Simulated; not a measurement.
**Single-point calculation of IrO (part 1 of 3)**

The run: single-point calculation of IrO (F-43m, 2 atoms in the cell). Method and program: DFT r2SCAN, scalar-relativistic, plane waves, PAW.

The structure was built on a prototype by a generator; it need not be a known phase. The run did not end well. It belongs to a series of runs on one base structure; here: volume fm: 0.92 V/V0. Figures and captions count atoms from 1; the log counts them from 0 in places.

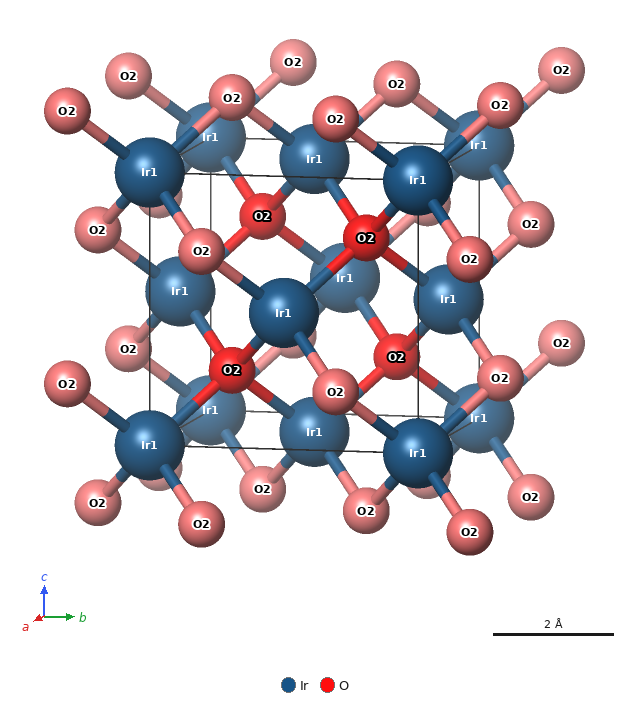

Fig. 1: The input geometry (ball-and-stick view of the cell 4 times as large as that of the calculation, set on its symmetry axes, seen slightly off an axis; neighbours outside the cell are drawn fainter; atoms are numbered from 1 in the order of the input). An atom can appear more than once, as a periodic image.

### The input
```yaml
crystal:
  lattice:
    - [0.0, 2.2999894193, 2.2999894193]
    - [2.2999894193, 0.0, 2.2999894193]
    - [2.2999894193, 2.2999894193, 0.0]
  atoms:
    - { symbol: Ir, position: [0.0, 0.0, 0.0], spin: 2.5 }
    - { symbol: O, position: [0.25, 0.25, 0.25] }
basis:
  ecutwfc: 500
kpoints:
  mp_grid: { grid: [16, 16, 16] }
hamiltonian:
  xc: r2scan
scf:
  occupations: { method: gaussian, width: 0.1 }
output:
  forces: true
  stress: true
  eigenvalues: true
  populations: true
magnetization:
  spin_polarized: true
```

Launched with:
```bash
dft run input.yaml --threads 1 --pin off --max-ram 2560MiB --backend cpu --events-out ev --progress --plain --runs-dir out
```

### Output
```
Engine: dft, x86_64-unknown-linux-gnu
Pseudopotentials: kind: paw
Pseudopotential: Ir, paw, valence charge 17, recommended cutoff 500 eV (meta_gga), Ir.paw
Pseudopotential: O, paw, valence charge 6, recommended cutoff 500 eV (meta_gga), O.paw
Functional definition: r2SCAN
  parameter k0 = 0.174
  parameter k1 = 0.065
  parameter a1 = 4.9479
  exchange = r2scan_x(k0 = k0, k1 = k1, a1 = a1)
  correlation = r2scan_c
Crystal: 2 atoms, lattice volume = 24.334 Å³
Basis set: ecut = 500 eV, 609 PW (Γ), exchange–correlation on 96×96×96 points (64 copies of the dense FFT grid, shifted against one another)
Bands: 17, of which v1, the nominal top of the filled ones, is band 12 counted from 1 (11 counted from 0)
Symmetry: 24 space group operations
Space group: F-43m (ITA 216), of the structure as read, at distance tolerance 2.9e-5 Å
Magnetic group: BNS 216.74 (UNI 1576), of the structure as read, at distance tolerance 2.9e-5 Å
k-points: 145 of 4096 (time reversal used)
Non-local potential: Ir, projectors of the file, l = 0: 3, l = 1: 2, l = 2: 2, l = 3: 1
Non-local potential: O, projectors of the file, l = 0: 2, l = 1: 2, l = 2: 1
PAW form: soft (Blöchl's): semilocal exchange-correlation on the pseudo side does not see the compensation charge
PAW frozen core: Ir, regenerated for the run's functional (the file was generated under x = pbe(κ = 0.804, μ = 0.2195149727645171), c = pbe(β = 0.06672455060314922))
PAW frozen core: O, regenerated for the run's functional (the file was generated under x = pbe(κ = 0.804, μ = 0.2195149727645171), c = pbe(β = 0.06672455060314922))
PAW one-centre angular grid: Ir, 590 points (default); XC on 160 Gauss nodes
PAW one-centre angular grid: O, 302 points (default); XC on 160 Gauss nodes
Initial density: superposition of atomic densities (chi_scale 0.1, normalization cell, long waves kept (reshape's long-wave potential 0.00 eV rms))
Starting moments: Σ|m| = 2.5 μB on 1 of 2 sites
Initial wavefunctions: pseudopotential atomic-orbital guess
Functional: x = r2scan, c = r2scan; τ floored in thin density (d = 2e-4 eV/Å³)
```

The r2SCAN single point behind this (2 atoms in its input) was stopped at its time limit after 2.3 min of wall time on one thread of Intel Xeon Platinum 8488C (Sapphire Rapids), with a peak memory of 0.68 GiB. The host was shared, so the time is rough. The program was a development build.
